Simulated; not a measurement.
# Geometry relaxation of Al2Cu (part 1 of 2)

System: Al2Cu (P-3m1, 3 atoms in the cell).
Method: DFT PBE, scalar-relativistic, plane waves, PAW, no spin polarisation.

The structure was made by a generator, so it may or may not be a known phase. Figures and captions count atoms from 1; the log counts them from 0 in places.

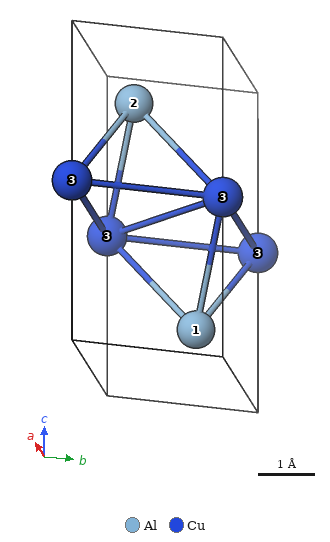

*The starting structure (ball-and-stick view of the cell of the calculation, seen at an oblique angle; atoms are numbered from 1 in the order of the input).*

## Input file
```yaml
crystal:
  lattice:
    - [2.8664976338, 0.0, 0.0]
    - [-1.4332488169, 2.4824597707, 0.0]
    - [0.0, 0.0, 6.2270223]
  atoms:
    - { symbol: Al, position: [0.3333333333, 0.6666666667, 0.184014] }
    - { symbol: Al, position: [0.6666666667, 0.3333333333, 0.815986] }
    - { symbol: Cu, position: [0.0, 0.0, 0.5] }
basis:
  ecutwfc: 420
kpoints:
  mp_grid: { grid: [18, 18, 8] }
hamiltonian:
  xc: pbe
scf:
  occupations: { method: fermi_dirac, width: 0.15 }
output:
  forces: true
  stress: true
  eigenvalues: true
  write_density: true
  write_potential: true
  elf: true
  volumetric_format: npy
relax:
  adjacent_minimum: "off"
  f_tol: 0.001
  max_steps: 60
  cell: { stress_tol: 0.01 }
```

Launch command:
```bash
dft run input.yaml --threads 1 --pin off --max-ram 3072MiB --backend cpu --events-out ev --progress --plain --runs-dir out
```

## The program's output
```
Engine: dft, aarch64-unknown-linux-gnu
Pseudopotentials: kind: paw
Pseudopotential: Al, paw, valence charge 3, recommended cutoff 420 eV (normal), Al.paw
Pseudopotential: Cu, paw, valence charge 19, recommended cutoff 420 eV (normal), Cu.paw
Functional definition: PBE
  parameter kappa = 0.804
  parameter beta = 0.06672455060314922
  exchange = pbe_x(kappa = kappa, mu = beta*pi^2/3)
  correlation = pbe_c(beta = beta)
Crystal: 3 atoms, lattice volume = 44.311 Å³
Basis set: ecut = 420 eV, 897 PW (Γ), exchange–correlation on 40×40×90 points (8 copies of the dense FFT grid, shifted against one another)
Bands: 17, of which v1, the nominal top of the filled ones, is band 13 counted from 1 (12 counted from 0)
Symmetry: 12 space group operations
Space group: P-3m1 (ITA 164), of the structure as read, at distance tolerance 3.5e-5 Å
k-points: 266 of 2592
Non-local potential: Al, projectors of the file, l = 0: 2, l = 1: 2, l = 2: 1
Non-local potential: Cu, projectors of the file, l = 0: 3, l = 1: 2, l = 2: 3, l = 3: 1
PAW form: soft (Blöchl's): semilocal exchange-correlation on the pseudo side does not see the compensation charge
PAW one-centre angular grid: Al, 110 points (default); XC on 64 Gauss nodes
PAW one-centre angular grid: Cu, 590 points (default); XC on 64 Gauss nodes
Initial density: superposition of atomic densities (neutral atoms: chi_scale 0, normalization atom), corrected by the library's trained network
Initial wavefunctions: pseudopotential atomic-orbital guess
Functional: x = pbe(κ = 0.804, μ = 0.2195149727645171), c = pbe(β = 0.06672455060314922)
SCF iter   1: F=—  HF=-7700.511126 eV  |F-HF|=—  |Δ(HF+E_count)|=         —  Δρ=2.21e-3  dr2=2.51e-3  ethr=1.77e-3  ⟨swp⟩=5.2  Hψ=22448  notcnv=0
preconditioner: auto → none  [metal: Δε(μ)=0.010 eV  Ē_g=8.168 eV  σ=0.150 eV  W_gap=0.02  n_scr=4 (ndim 8)  ℏωp=23.0 eV  f_vac=0.000  D(μ)=0.80/eV (n_scr^D=2)  sad-step TF]
SCF iter   2: F=—  HF=-7700.511014 eV  |F-HF|=—  |Δ(HF+E_count)|=   1.12e-4  Δρ=1.49e-3  dr2=1.65e-3  ethr=1.00e-5  ⟨swp⟩=2.2  Hψ=8475  notcnv=0
SCF iter   3: F=—  HF=-7700.510788 eV  |F-HF|=—  |Δ(HF+E_count)|=   2.27e-4  Δρ=5.78e-4  dr2=2.77e-4  ethr=6.62e-6  ⟨swp⟩=1.8  Hψ=5114  notcnv=0
SCF iter   4: F=—  HF=-7700.510753 eV  |F-HF|=—  |Δ(HF+E_count)|=   3.44e-5  Δρ=3.49e-4  dr2=6.10e-5  ethr=1.11e-6  ⟨swp⟩=2.0  Hψ=6322  notcnv=0
SCF iter   5: F=—  HF=-7700.510739 eV  |F-HF|=—  |Δ(HF+E_count)|=   1.44e-5  Δρ=8.61e-5  dr2=3.80e-6  ethr=2.44e-7  ⟨swp⟩=2.4  Hψ=6306  notcnv=0
SCF iter   6: F=—  HF=-7700.510739 eV  |F-HF|=—  |Δ(HF+E_count)|=   2.55e-7  Δρ=1.75e-5  dr2=1.03e-7  ethr=1.52e-8  ⟨swp⟩=2.0  Hψ=5527  notcnv=0
SCF iter   7: F=-7700.510739 eV  HF=-7700.510739 eV  |F-HF|=1.03e-8  |Δ(HF+E_count)|=   1.91e-8  Δρ=5.53e-6  dr2=1.17e-8  ethr=4.00e-10  ⟨swp⟩=6.9  Hψ=22679  notcnv=0
SCF 1 converged in 7 iterations: F = -7700.510739 eV  dr2 = 1.17e-8
  greatest PAW one-centre occupation: 1.000 electrons in one spin orbital (limit 2), on the Cu atom at site 2 (counted from 0), in its partial waves of l = 0
relax step   1: F+E_penalty+E_count = -7700.51073907 eV  Δ(F+E_penalty+E_count) = +0.000e0 eV  max|allowed force component| = 3.770e-2 eV/Å  Δτ_max = 0.0000 Å  P = +0.086 GPa  Ω = 44.311 Å³  (7 SCF iters, dr2 threshold 1.00e-7 eV, accepted)
Crystal: 3 atoms, lattice volume = 44.305 Å³
Initial density: handed on by an earlier stage of this run
Initial wavefunctions: those handed on with the density
iter 1 solved again at ethr=6.94e-7 eV; its pass at ethr=3.10e-3 eV (dr2=1.74e-4 eV) is discarded
SCF iter   1: F=—  HF=-7700.510898 eV  |F-HF|=—  |Δ(HF+E_count)|=         —  Δρ=2.60e-4  dr2=1.76e-4  ethr=6.94e-7  ⟨swp⟩=2.6  Hψ=24247  notcnv=0
preconditioner: auto → none  [metal: Δε(μ)=0.015 eV  Ē_g=8.159 eV  σ=0.150 eV  W_gap=0.02  n_scr=4 (ndim 8)  ℏωp=23.0 eV  f_vac=0.000  D(μ)=0.81/eV (n_scr^D=2)]
SCF iter   2: F=—  HF=-7700.510877 eV  |F-HF|=—  |Δ(HF+E_count)|=   2.09e-5  Δρ=2.42e-4  dr2=4.31e-5  ethr=6.94e-7  ⟨swp⟩=2.0  Hψ=6365  notcnv=0
SCF iter   3: F=—  HF=-7700.510864 eV  |F-HF|=—  |Δ(HF+E_count)|=   1.32e-5  Δρ=5.15e-5  dr2=1.36e-6  ethr=1.72e-7  ⟨swp⟩=2.0  Hψ=6339  notcnv=0
SCF iter   4: F=—  HF=-7700.510863 eV  |F-HF|=—  |Δ(HF+E_count)|=   2.83e-7  Δρ=2.24e-5  dr2=1.70e-7  ethr=5.42e-9  ⟨swp⟩=2.4  Hψ=6604  notcnv=0
iter 5 did not close the SCF: its close was put off for the readings that it lacked (scf_convergence_deferred on its scf_iter line)
SCF iter   5: F=-7700.510863 eV  HF=-7700.510863 eV  |F-HF|=3.69e-10  |Δ(HF+E_count)|=   1.55e-8  Δρ=1.90e-6  dr2=7.65e-10  ethr=6.81e-10  ⟨swp⟩=1.4  Hψ=5568  notcnv=0
SCF iter   6: F=-7700.510863 eV  HF=-7700.510863 eV  |F-HF|=9.09e-12  |Δ(HF+E_count)|=  4.91e-10  Δρ=3.37e-7  dr2=3.59e-11  ethr=3.06e-12  ⟨swp⟩=4.0  Hψ=21885  notcnv=0
SCF 2 converged in 6 iterations: F = -7700.510863 eV  dr2 = 3.59e-11
relax step   2: F+E_penalty+E_count = -7700.51086336 eV  Δ(F+E_penalty+E_count) = -1.243e-4 eV  max|allowed force component| = 3.087e-3 eV/Å  Δτ_max = 0.0036 Å  P = +0.083 GPa  Ω = 44.305 Å³  energy of the carried Pulay correction = +2.848e-6 eV  (6 SCF iters, dr2 threshold 8.89e-8 eV, accepted)
Crystal: 3 atoms, lattice volume = 44.338 Å³
iter 1 solved again at ethr=1.96e-7 eV; its pass at ethr=3.10e-3 eV (dr2=4.90e-5 eV) is discarded
SCF iter   1: F=—  HF=-7700.510864 eV  |F-HF|=—  |Δ(HF+E_count)|=         —  Δρ=2.90e-4  dr2=4.99e-5  ethr=1.96e-7  ⟨swp⟩=1.0  Hψ=21057  notcnv=0
preconditioner: auto → none  [metal: Δε(μ)=0.022 eV  Ē_g=8.162 eV  σ=0.150 eV  W_gap=0.04  n_scr=4 (ndim 8)  ℏωp=23.0 eV  f_vac=0.000  D(μ)=0.81/eV (n_scr^D=2)]
SCF iter   2: F=—  HF=-7700.510860 eV  |F-HF|=—  |Δ(HF+E_count)|=   4.25e-6  Δρ=3.43e-5  dr2=6.75e-7  ethr=1.96e-7  ⟨swp⟩=1.6  Hψ=4767  notcnv=0
SCF iter   3: F=—  HF=-7700.510861 eV  |F-HF|=—  |Δ(HF+E_count)|=   9.29e-7  Δρ=1.17e-5  dr2=1.19e-7  ethr=2.70e-9  ⟨swp⟩=2.1  Hψ=6329  notcnv=0
SCF iter   4: F=—  HF=-7700.510860 eV  |F-HF|=—  |Δ(HF+E_count)|=   2.94e-8  Δρ=1.18e-5  dr2=6.39e-8  ethr=4.77e-10  ⟨swp⟩=2.6  Hψ=7861  notcnv=0
iter 5 did not close the SCF: its close was put off for the readings that it lacked (scf_convergence_deferred on its scf_iter line)
SCF iter   5: F=-7700.510860 eV  HF=-7700.510860 eV  |F-HF|=2.55e-10  |Δ(HF+E_count)|=   1.70e-8  Δρ=2.08e-6  dr2=7.78e-10  ethr=2.55e-10  ⟨swp⟩=2.0  Hψ=6281  notcnv=0
SCF iter   6: F=-7700.510860 eV  HF=-7700.510860 eV  |F-HF|=5.46e-12  |Δ(HF+E_count)|=  4.28e-10  Δρ=4.40e-7  dr2=5.04e-11  ethr=3.11e-12  ⟨swp⟩=4.0  Hψ=21771  notcnv=0
SCF 3 converged in 6 iterations: F = -7700.510860 eV  dr2 = 5.04e-11
relax step   3: F+E_penalty+E_count = -7700.51086046 eV  Δ(F+E_penalty+E_count) = +2.899e-6 eV  max|allowed force component| = 8.036e-4 eV/Å  Δτ_max = 0.0004 Å  P = +0.009 GPa  Ω = 44.338 Å³  energy of the carried Pulay correction = -1.249e-5 eV  (6 SCF iters, dr2 threshold 3.87e-8 eV, accepted)
Crystal: 3 atoms, lattice volume = 44.342 Å³
iter 1 solved again at ethr=1.57e-9 eV; its pass at ethr=3.10e-3 eV (dr2=3.93e-7 eV) is discarded
SCF iter   1: F=—  HF=-7700.510861 eV  |F-HF|=—  |Δ(HF+E_count)|=         —  Δρ=3.44e-5  dr2=4.17e-7  ethr=1.57e-9  ⟨swp⟩=2.4  Hψ=23977  notcnv=0
preconditioner: auto → none  [metal: Δε(μ)=0.020 eV  Ē_g=8.159 eV  σ=0.150 eV  W_gap=0.03  n_scr=4 (ndim 8)  ℏωp=23.0 eV  f_vac=0.000  D(μ)=0.81/eV (n_scr^D=2)]
SCF iter   2: F=—  HF=-7700.510859 eV  |F-HF|=—  |Δ(HF+E_count)|=   1.52e-6  Δρ=6.05e-6  dr2=2.23e-8  ethr=1.57e-9  ⟨swp⟩=2.0  Hψ=6804  notcnv=0
SCF iter   3: F=—  HF=-7700.510859 eV  |F-HF|=—  |Δ(HF+E_count)|=   6.79e-9  Δρ=5.06e-6  dr2=1.07e-8  ethr=8.91e-11  ⟨swp⟩=2.5  Hψ=7793  notcnv=0
SCF iter   4: F=—  HF=-7700.510859 eV  |F-HF|=—  |Δ(HF+E_count)|=   2.22e-9  Δρ=2.19e-6  dr2=1.49e-9  ethr=4.29e-11  ⟨swp⟩=1.6  Hψ=5145  notcnv=0
iter 5 did not close the SCF: its close was put off for the readings that it lacked (scf_convergence_deferred on its scf_iter line)
SCF iter   5: F=-7700.510859 eV  HF=-7700.510859 eV  |F-HF|=3.91e-11  |Δ(HF+E_count)|=  2.34e-10  Δρ=4.48e-7  dr2=6.87e-11  ethr=5.98e-12  ⟨swp⟩=2.0  Hψ=5779  notcnv=0
SCF iter   6: F=-7700.510859 eV  HF=-7700.510859 eV  |F-HF|=9.09e-13  |Δ(HF+E_count)|=  7.28e-12  Δρ=7.16e-8  dr2=1.65e-12  ethr=1.00e-12  ⟨swp⟩=4.0  Hψ=18735  notcnv=0
SCF 4 converged in 6 iterations: F = -7700.510859 eV  dr2 = 1.65e-12
relax step   4: F+E_penalty+E_count = -7700.51085941 eV  Δ(F+E_penalty+E_count) = +1.050e-6 eV  max|allowed force component| = 3.669e-4 eV/Å  Δτ_max = 0.0000 Å  P = -0.001 GPa  Ω = 44.342 Å³  energy of the carried Pulay correction = -1.396e-5 eV  (6 SCF iters, dr2 threshold 1.19e-9 eV, accepted)
Initial wavefunctions: pseudopotential atomic-orbital guess (no wavefunctions were taken with the density)
iter 1 solved again at ethr=5.73e-8 eV; its pass at ethr=3.10e-3 eV (dr2=1.43e-5 eV) is discarded
SCF iter   1: F=—  HF=-7700.510870 eV  |F-HF|=—  |Δ(HF+E_count)|=         —  Δρ=2.43e-6  dr2=2.27e-9  ethr=5.73e-8  ⟨swp⟩=3.0  Hψ=34600  notcnv=0
eigensolver tolerance schedule: the retry pair's looser diagonalisation over-reported the residual by 6304.67 of it (diagonalisation noise at 0.13 of the residual, at the tolerance the schedule requests for it); recorded, not acted on — ethr = c·dr2/N_el stays at c = 1.0e-1
SCF iter   2: F=—  HF=-7700.510872 eV  |F-HF|=—  |Δ(HF+E_count)|=   2.69e-6  Δρ=1.70e-6  dr2=2.43e-9  ethr=9.08e-12  ⟨swp⟩=3.0  Hψ=9606  notcnv=0
SCF iter   3: F=—  HF=-7700.510872 eV  |F-HF|=—  |Δ(HF+E_count)|=  5.02e-10  Δρ=9.18e-7  dr2=3.01e-10  ethr=9.08e-12  ⟨swp⟩=2.2  Hψ=5846  notcnv=0
SCF iter   4: F=—  HF=-7700.510872 eV  |F-HF|=—  |Δ(HF+E_count)|=  4.55e-12  Δρ=6.60e-7  dr2=1.63e-10  ethr=1.21e-12  ⟨swp⟩=1.1  Hψ=4715  notcnv=0
SCF iter   5: F=—  HF=-7700.510872 eV  |F-HF|=—  |Δ(HF+E_count)|=  1.00e-11  Δρ=2.05e-7  dr2=1.28e-11  ethr=1.00e-12  ⟨swp⟩=2.2  Hψ=6504  notcnv=0
SCF iter   6: F=-7700.510872 eV  HF=-7700.510872 eV  |F-HF|=1.82e-12  |Δ(HF+E_count)|=  1.82e-12  Δρ=2.45e-8  dr2=5.10e-13  ethr=1.00e-12  ⟨swp⟩=3.9  Hψ=17822  notcnv=0
SCF 5 converged in 6 iterations: F = -7700.510872 eV  dr2 = 5.10e-13
relax step   5: F+E_penalty+E_count = -7700.51087224 eV  Δ(F+E_penalty+E_count) = -1.283e-5 eV  max|allowed force component| = 3.658e-4 eV/Å  Δτ_max = 0.0000 Å  P = -0.000 GPa  Ω = 44.342 Å³  stress off target by 3.27e-3 GPa  SCF on the basis re-selected at this cell (its energy is not comparable with the rows above)  (6 SCF iters)
```

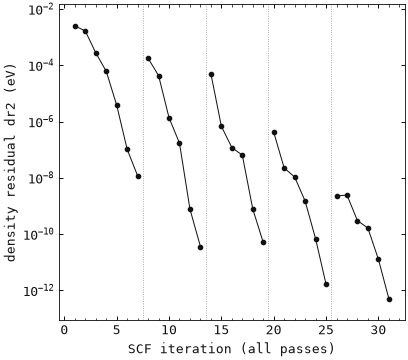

*Convergence of the self-consistent field: density residual dr2 against the SCF iteration. The dotted lines part the SCF passes of the relaxation: geometry steps, rejected trials and re-solves on a re-selected basis.*

The 5 passes take 6 to 7 iterations each, 31 in all.

Time and hardware: the PBE cell relaxation behind this (3 atoms in its input) needed 69 s of wall time on one thread of Arm Neoverse V1, with a peak memory of 0.47 GiB. The host was shared, and the program was a development build.
